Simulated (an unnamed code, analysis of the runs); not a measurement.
# Conductance against length: (GeH2)2 chain with amine ends, between Au (111) faces with adatoms, and longer members, part 2 of 5

Wanted: G and thermopower along the series, and a fit against length.

unnamed code; DFT PBE, plane waves, PAW; relaxation of a junction, electrodes held but for their tips (the session's first sound run).

So far. Step 2 (Relaxation of the scattering region, 86 atoms, molecule …): The largest force component on a free atom ends at 0.041 eV/Å, under the limit of 0.05. The apex atoms end 9.05 Å apart, and their nearest bridge atoms lie at 2.22 Å (Au–N) and 2.22 Å (Au–N).

## Step 3: Transmission between the leads, 86 atoms, molecule oligogermane 2, amine ends, units 2

This step: DFT PBE, plane waves, PAW; transmission of a junction between electrodes (unnamed code).

The cell is now read as a scatterer between two semi-infinite leads, named by two sites one period apart. The scattering states in its self-consistent potential are matched to the leads' states at each energy. A mesh across the current samples the surface zone of the faces.

Input file input.yaml:

```yaml
crystal:
  lattice:
    - [8.8246926292, 0.0, 0.0]
    - [4.4123463146, 7.6424079975, 0.0]
    - [0.0, 0.0, 30.1569277537]
  atoms:
    - { symbol: Au, position: [0.722222222, 0.722222222, 0.0] }
    - { symbol: Au, position: [0.722222222, 0.055555556, 0.0] }
    - { symbol: Au, position: [0.722222222, 0.388888889, 0.0] }
    - { symbol: Au, position: [0.055555556, 0.722222222, 0.0] }
    - { symbol: Au, position: [0.055555556, 0.055555556, 0.0] }
    - { symbol: Au, position: [0.055555556, 0.388888889, 0.0] }
    - { symbol: Au, position: [0.388888889, 0.722222222, 0.0] }
    - { symbol: Au, position: [0.388888889, 0.055555556, 0.0] }
    - { symbol: Au, position: [0.388888889, 0.388888889, 0.0] }
    - { symbol: Au, position: [0.833333333, 0.833333333, 0.0796426325] }
    - { symbol: Au, position: [0.833333333, 0.166666667, 0.0796426325] }
    - { symbol: Au, position: [0.833333333, 0.5, 0.0796426325] }
    - { symbol: Au, position: [0.166666667, 0.833333333, 0.0796426325] }
    - { symbol: Au, position: [0.166666667, 0.166666667, 0.0796426325] }
    - { symbol: Au, position: [0.166666667, 0.5, 0.0796426325] }
    - { symbol: Au, position: [0.5, 0.833333333, 0.0796426325] }
    - { symbol: Au, position: [0.5, 0.166666667, 0.0796426325] }
    - { symbol: Au, position: [0.5, 0.5, 0.0796426325] }
    - { symbol: Au, position: [0.944444444, 0.944444444, 0.159285265] }
    - { symbol: Au, position: [0.944444444, 0.277777778, 0.159285265] }
    - { symbol: Au, position: [0.944444444, 0.611111111, 0.159285265] }
    - { symbol: Au, position: [0.277777778, 0.944444444, 0.159285265] }
    - { symbol: Au, position: [0.277777778, 0.277777778, 0.159285265] }
    - { symbol: Au, position: [0.277777778, 0.611111111, 0.159285265] }
    - { symbol: Au, position: [0.611111111, 0.944444444, 0.159285265] }
    - { symbol: Au, position: [0.611111111, 0.277777778, 0.159285265] }
    - { symbol: Au, position: [0.611111111, 0.611111111, 0.159285265] }
    - { symbol: Au, position: [0.055555556, 0.055555556, 0.238927898] }
    - { symbol: Au, position: [0.055555556, 0.388888889, 0.238927898] }
    - { symbol: Au, position: [0.055555556, 0.722222222, 0.238927898] }
    - { symbol: Au, position: [0.388888889, 0.055555556, 0.238927898] }
    - { symbol: Au, position: [0.388888889, 0.388888889, 0.238927898] }
    - { symbol: Au, position: [0.388888889, 0.722222222, 0.238927898] }
    - { symbol: Au, position: [0.722222222, 0.055555556, 0.238927898] }
    - { symbol: Au, position: [0.722222222, 0.388888889, 0.238927898] }
    - { symbol: Au, position: [0.722222222, 0.722222222, 0.238927898] }
    - { symbol: Au, position: [0.509243623, 0.4953962244, 0.3101813785] }
    - { symbol: "N", position: [0.4083375734, 0.5009713116, 0.3777872932] }
    - { symbol: Ge, position: [0.5584726384, 0.5002443324, 0.4234971753] }
    - { symbol: Ge, position: [0.4415273616, 0.4997556676, 0.4968601917] }
    - { symbol: "N", position: [0.5916624266, 0.4990286884, 0.5425700738] }
    - { symbol: H, position: [0.3909156541, 0.3949315609, 0.3796589556] }
    - { symbol: H, position: [0.2863356395, 0.6094700823, 0.3791382922] }
    - { symbol: H, position: [0.5697909568, 0.6662111804, 0.4153727505] }
    - { symbol: H, position: [0.7356645967, 0.3342337172, 0.4152778489] }
    - { symbol: H, position: [0.4302090432, 0.3337888196, 0.5049846166] }
    - { symbol: H, position: [0.2643354033, 0.6657662828, 0.5050795181] }
    - { symbol: H, position: [0.7136643605, 0.3905299177, 0.5412190748] }
    - { symbol: H, position: [0.6090843459, 0.6050684391, 0.5406984115] }
    - { symbol: Au, position: [0.490756377, 0.5046037756, 0.6101759886] }
    - { symbol: Au, position: [0.277777778, 0.277777778, 0.681429469] }
    - { symbol: Au, position: [0.277777778, 0.611111111, 0.681429469] }
    - { symbol: Au, position: [0.277777778, 0.944444444, 0.681429469] }
    - { symbol: Au, position: [0.611111111, 0.277777778, 0.681429469] }
    - { symbol: Au, position: [0.611111111, 0.611111111, 0.681429469] }
    - { symbol: Au, position: [0.611111111, 0.944444444, 0.681429469] }
    - { symbol: Au, position: [0.944444444, 0.277777778, 0.681429469] }
    - { symbol: Au, position: [0.944444444, 0.611111111, 0.681429469] }
    - { symbol: Au, position: [0.944444444, 0.944444444, 0.681429469] }
    - { symbol: Au, position: [0.388888889, 0.388888889, 0.761072102] }
    - { symbol: Au, position: [0.388888889, 0.722222222, 0.761072102] }
    - { symbol: Au, position: [0.388888889, 0.055555556, 0.761072102] }
    - { symbol: Au, position: [0.722222222, 0.388888889, 0.761072102] }
    - { symbol: Au, position: [0.722222222, 0.722222222, 0.761072102] }
    - { symbol: Au, position: [0.722222222, 0.055555556, 0.761072102] }
    - { symbol: Au, position: [0.055555556, 0.388888889, 0.761072102] }
    - { symbol: Au, position: [0.055555556, 0.722222222, 0.761072102] }
    - { symbol: Au, position: [0.055555556, 0.055555556, 0.761072102] }
    - { symbol: Au, position: [0.5, 0.5, 0.8407147345] }
    - { symbol: Au, position: [0.5, 0.833333333, 0.8407147345] }
    - { symbol: Au, position: [0.5, 0.166666667, 0.8407147345] }
    - { symbol: Au, position: [0.833333333, 0.5, 0.8407147345] }
    - { symbol: Au, position: [0.833333333, 0.833333333, 0.8407147345] }
    - { symbol: Au, position: [0.833333333, 0.166666667, 0.8407147345] }
    - { symbol: Au, position: [0.166666667, 0.5, 0.8407147345] }
    - { symbol: Au, position: [0.166666667, 0.833333333, 0.8407147345] }
    - { symbol: Au, position: [0.166666667, 0.166666667, 0.8407147345] }
    - { symbol: Au, position: [0.611111111, 0.611111111, 0.920357367] }
    - { symbol: Au, position: [0.611111111, 0.944444444, 0.920357367] }
    - { symbol: Au, position: [0.611111111, 0.277777778, 0.920357367] }
    - { symbol: Au, position: [0.944444444, 0.611111111, 0.920357367] }
    - { symbol: Au, position: [0.944444444, 0.944444444, 0.920357367] }
    - { symbol: Au, position: [0.944444444, 0.277777778, 0.920357367] }
    - { symbol: Au, position: [0.277777778, 0.611111111, 0.920357367] }
    - { symbol: Au, position: [0.277777778, 0.944444444, 0.920357367] }
    - { symbol: Au, position: [0.277777778, 0.277777778, 0.920357367] }
kpoints:
  mp_grid: { grid: [4, 4, 1] }
scf:
  occupations: { method: fermi_dirac, width: 0.1 }
hamiltonian:
  xc: pbe
output:
  transmission: { leads: [[77, 0]], e_range: [-0.7, 0.7], de: 0.035, kmesh: [4, 4] }
  dos: { projected: true, e_range: [-5, 4] }
  write_potential: true
  write_density: true
  volumetric_format: npy
```

The run is started by

```
> dft run input.yaml --threads 16 --pin off --max-ram 61440MiB --backend cuda --events-out ev --progress --plain --runs-dir out --max-vram 78GiB
```

Numbers of over 12 decimals in the logs are rounded to 6 here.

The program printed:

```text
[...]
Crystal: 86 atoms, lattice volume = 2033.841 Å³
Basis set: ecut = 420 eV, 39803 PW (Γ)
Bands: 872, of which v1, the nominal top of the filled ones, is band 726 counted from 1 (725 counted from 0)
Symmetry: 2 space group operations
[...]
k-points: 10 of 16
[...]
SCF iter   1: F=—  HF=-982529.981578 eV  |F-HF|=—  |Δ(HF+E_count)|=         —  Δρ=3.90e-3  dr2=9.11e0  ethr=1.77e-3  ⟨swp⟩=5.3  Hψ=30986  notcnv=0  defer=859
[...]
SCF iter   9: F=-982529.473640 eV  HF=-982529.473640 eV  |F-HF|=6.98e-10  |Δ(HF+E_count)|=   1.20e-7  Δρ=1.29e-6  dr2=3.59e-8  ethr=6.89e-12  ⟨swp⟩=13.0  Hψ=41084  notcnv=0
SCF 1 converged in 9 iterations: F = -982529.473640 eV  dr2 = 3.59e-8
[...]
transmission: 47 of 470 steps passed
transmission: 99 of 470 steps passed
[...]
transmission: 423 of 470 steps passed
[...]
SCF converged after 9 iterations
[...]
--- Transmission ---
  basis      : 595 plane waves across, 47 finite elements along
  points     : 10, standing for a mesh of 4 x 4
  on the GPU : 10 of these points
  filling    : by the input's occupations and mesh, since the crystals that have channels conduct as metals do. If one of these is a semiconductor, that mesh has misplaced its level
  energies   : 41 from -0.700000 to 0.700000 eV about the Fermi level, 0.035000 eV apart; the leads are filled to 0.000000 eV, and channels, transmission and decay are at 0.000000 eV
  crystal 0  : Au9, at the sites [77, 0], period 2.4018 Å, over 19.21 Å; its Hamiltonian steps by up to 26.4 meV: too much for a lead, lay more layers or, if its atoms are ordered, name the step of that order
    offset         : up to 0.0000 Å between an atom of the period and one for which it stands
    filled         : 0.4 meV under the level at which it is neutral
    channels       : 7.687500e0 a spin
    conductance    : 8.8242e14 S/m² at 300 K; may be off by some 0.0 % by where its bands' edges are placed, 11.5 % from the k-mesh, 0.0 % from the distance to neutral
  junction   : crystal 0 to crystal 0, -0.50 to 27.25 Å
    transmission   : 4.334565e-2 a spin
    conductance    : 5.0635e12 S/m² at 300 K (3.4985e12 on every other point, 5.0279e12 on every other energy)
    error estimate : 0.7 % from the energy spacing and 8.3 % from band edges of the leads and from resonances (wavevectors taken as independent; lower de), 63.3 % from the k-mesh, 15.0 % from the steps of its leads' Hamiltonians or their offsets (lay more layers), 0.1 % from the distance to neutral
    resistance     : 1.9636e-1 Ω µm² beyond half of each lead's own
```

The job ended after 3.1 min (1 × NVIDIA GB200 with 16 threads of Arm Neoverse V2, shared host; peak memory 18 GiB; 24 min of CPU time).

The column dr2 measures how far the density is from self-consistency, as an energy; F and HF (Harris–Foulkes) agree once it is small.

This step gave:

```yaml
energy_at_zero_smearing: -982528.9932 eV
transmission_at_the_fermi_level_a_spin_zone_mean: 0.04335
potential_step_in_the_lower_lead: 26.4 meV
conductance_of_the_junction: 0.04407 G₀
conductance_of_the_bulk_lead_a_3x3_cell_mean_over_the_mesh: 7.681 G₀
channels_of_the_bulk_lead_one_spin_mean_over_the_mesh: 7.688
```

Table of transmission, one spin by energy, zero at the Fermi level:

| energy (eV) | transmission, one spin |
| --- | --- |
| -0.700 | 0.0195 |
| -0.595 | 0.0255 |
| -0.490 | 0.0385 |
| -0.385 | 0.0264 |
| -0.280 | 0.0274 |
| -0.175 | 0.0316 |
| -0.070 | 0.0375 |
| 0.000 | 0.0433 |
| 0.070 | 0.0524 |
| 0.175 | 0.0829 |
| 0.210 | 0.138 |
| 0.280 | 0.0538 |
| 0.385 | 0.0458 |
| 0.490 | 0.0596 |
| 0.595 | 0.0837 |
| 0.700 | 0.125 |

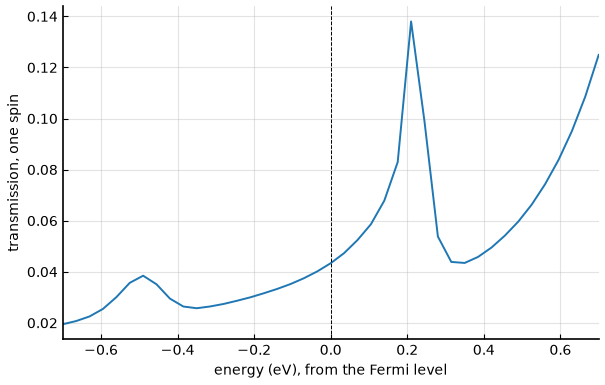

Transmission, one spin, plotted against energy.

Open channels of the lead, one spin against energy, zero at the Fermi level:

| energy (eV) | open channels of the lead, one spin |
| --- | --- |
| -0.700 | 5.69 |
| -0.595 | 5.81 |
| -0.490 | 5.81 |
| -0.385 | 6.56 |
| -0.280 | 7.69 |
| -0.175 | 7.69 |
| -0.070 | 7.69 |
| 0.000 | 7.69 |
| 0.070 | 7.69 |
| 0.175 | 7.69 |
| 0.280 | 7.31 |
| 0.385 | 7.31 |
| 0.490 | 7.31 |
| 0.595 | 7.31 |
| 0.700 | 7.31 |

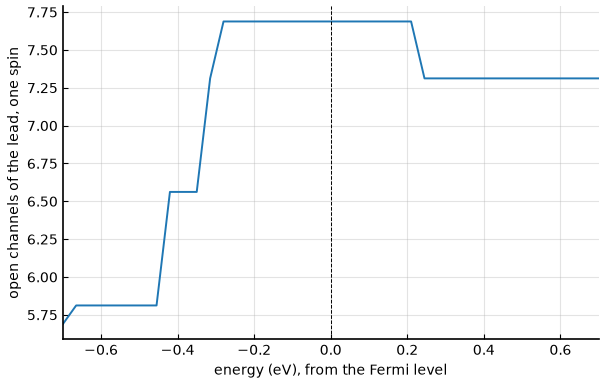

Open channels of the lead, one spin, plotted against energy.

The planar mean of the electrostatic potential energy, less the Fermi level oscillates, so the rows of the table below give means over windows of 2 Å about each position, cut where the curve ends. Its maxima inside the range that stand out by 2 % of the span (Å: eV): 1.1: 0.783, 3.5: 0.683, 6.0: 0.970, 8.7: 2.90, 10.5: 3.45, 11.9: 1.59, 14.0: 2.19, 15.8: 1.60, 17.5: 3.42, 19.1: 2.90, 21.6: 0.758, 24.2: 0.939, 26.5: 0.910, 28.9: 0.860. Its minima: 2.4: -16.2, 4.9: -16.1, 7.3: -16.0, 9.5: 2.28, 11.4: 0.995, 12.6: 0.332, 15.1: 0.368, 16.3: 1.02, 18.4: 2.29, 20.5: -16.0, 23.0: -16.1, 25.4: -16.1, 27.6: -16.0.

The planar mean of the electrostatic potential energy, less the Fermi level by z; means over each step:

| z (Å) | planar mean of the electrostatic potential energy, less the Fermi level (eV) |
| --- | --- |
| 0 | -9.50 |
| 2 | -8.56 |
| 4 | -6.99 |
| 6 | -6.26 |
| 8 | -5.15 |
| 10 | 2.79 |
| 12 | 1.15 |
| 14 | 1.53 |
| 16 | 1.39 |
| 18 | 2.79 |
| 20 | -7.06 |
| 22 | -6.56 |
| 24 | -6.45 |
| 26 | -7.55 |
| 28 | -9.11 |
| 30 | -7.13 |

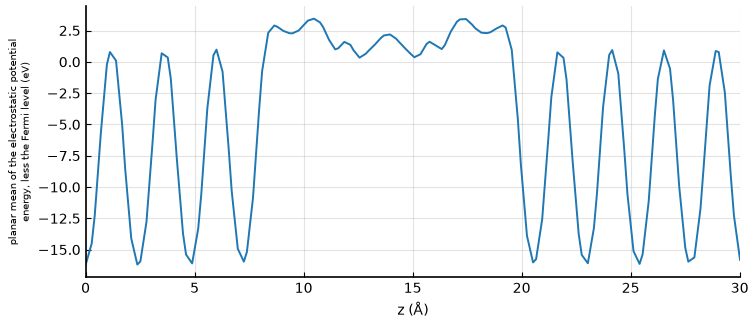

Planar mean of the electrostatic potential energy, less the Fermi level, plotted against z.

By hand: the program gives 5.0635 × 10^12 S/m² over the cell's cross-section of 67.44 Å² = 6.744 × 10^-19 m², so one cell conducts 3.415 × 10^-6 S. Divided by G0 = 2e²/h = 7.748 × 10^-5 S this is 0.0441 G0, a resistance of 293 kΩ.

The conductance is 0.0441 G₀. The value hangs on where a semilocal functional puts the molecule's levels, which is known only roughly. The lead's Hamiltonian steps by 26.4 meV, which the program calls too much for a lead. The largest term of the program's error estimate is 63 %, from the k-mesh.

## Step 4: Conductance and thermopower from T(E), 86 atoms

This step: Landauer integrals over the computed T(E), interpolated linearly between its energies (analysis of the runs above).

Conductance and thermopower are moments of T(E) over the thermal window; sliding the window along E stands for a gate that leaves T(E) rigid.

This step gave:

```
conductance at 300 K, interpolated from T(E) : 0.04417 G₀
thermopower at 300 K                         : -18.83 μV/K
Lorenz number over L0                        : 1.050
```

T(E) held rigid; rough near sharp steps of T(E). The conductance at 300 K by shift of the leads' level:

| shift of the leads' level (eV) | conductance at 300 K (G₀) |
| --- | --- |
| -0.350 | 0.0270 |
| -0.300 | 0.0272 |
| -0.250 | 0.0286 |
| -0.200 | 0.0306 |
| -0.150 | 0.0330 |
| -0.100 | 0.0358 |
| -0.050 | 0.0394 |
| 0.000 | 0.0442 |
| 0.050 | 0.0508 |
| 0.100 | 0.0608 |
| 0.150 | 0.0779 |
| 0.200 | 0.0967 |
| 0.250 | 0.0857 |
| 0.300 | 0.0590 |
| 0.350 | 0.0481 |

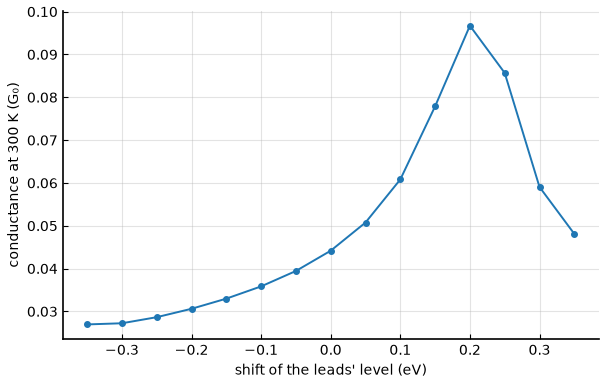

Conductance at 300 K against shift of the leads' level.

T(E) held rigid; rough near sharp steps of T(E). Thermopower at 300 K against shift of the leads' level:

| shift of the leads' level (eV) | thermopower at 300 K (μV/K) |
| --- | --- |
| -0.350 | 4.44 |
| -0.300 | -4.63 |
| -0.250 | -8.60 |
| -0.200 | -10.3 |
| -0.150 | -11.6 |
| -0.100 | -13.2 |
| -0.050 | -15.5 |
| 0.000 | -18.8 |
| 0.050 | -23.9 |
| 0.100 | -31.4 |
| 0.150 | -34.4 |
| 0.200 | -8.59 |
| 0.250 | 36.3 |
| 0.300 | 45.6 |
| 0.350 | 13.7 |

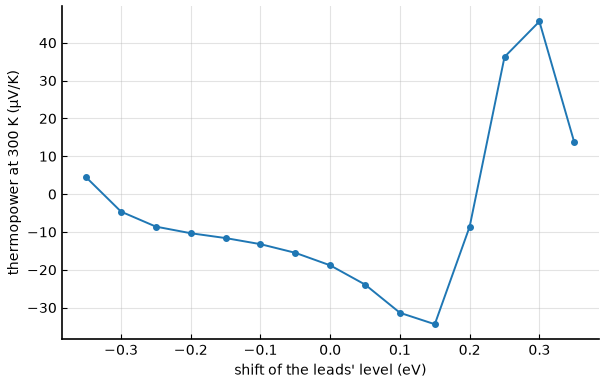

Thermopower at 300 K, plotted against shift of the leads' level.

The two levels move by half the bias each and T(E) is held rigid. Table of current from the zero-bias T(E) by bias:

| bias (V) | current from the zero-bias T(E) (μA) |
| --- | --- |
| 0.000 | 0 |
| 0.100 | 0.345 |
| 0.200 | 0.705 |
| 0.300 | 1.10 |
| 0.400 | 1.57 |
| 0.500 | 2.05 |
| 0.600 | 2.44 |
| 0.700 | 2.74 |
| 0.800 | 3.03 |

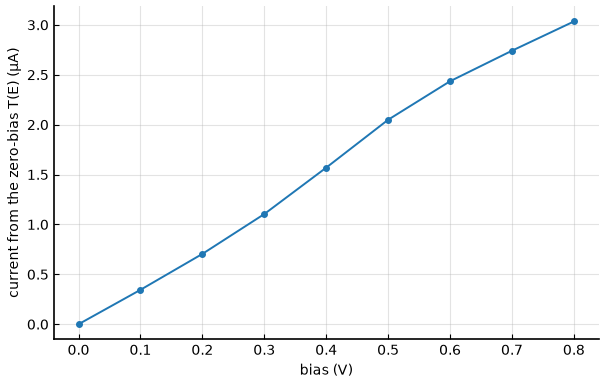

Current from the zero-bias T(E), plotted against bias.

By hand, Mott's formula: S = −(π²k²T/3e) d ln T/dE, and π²k²T/3e = 7.33 μV/K × eV at 300 K. The computed T is 0.0375 at -0.070 eV and 0.0524 at +0.070 eV, so d ln T/dE ≈ 2.40 per eV and S ≈ -17.6 μV/K, against -18.8 from the integrals.

The thermopower is -18.8 μV/K. The Lorenz ratio is 1.05, where the Wiedemann-Franz law gives 1. These values rest on a semilocal level alignment and on the mesh across the current. Moving the level by up to 0.1 eV either way gives -31 to -13 μV/K.

(Part 2 of 5 ends here.)

[Logs are printed without paths, hosts, clocks, repeated set-up lines and the standing remarks that a program may print on its own settings, such as how far it seeks lower states.]

[Hosts, paths, dates, database ids (printed as entryN), source tags and the programs' standing remarks are cut or masked in the printed files.]
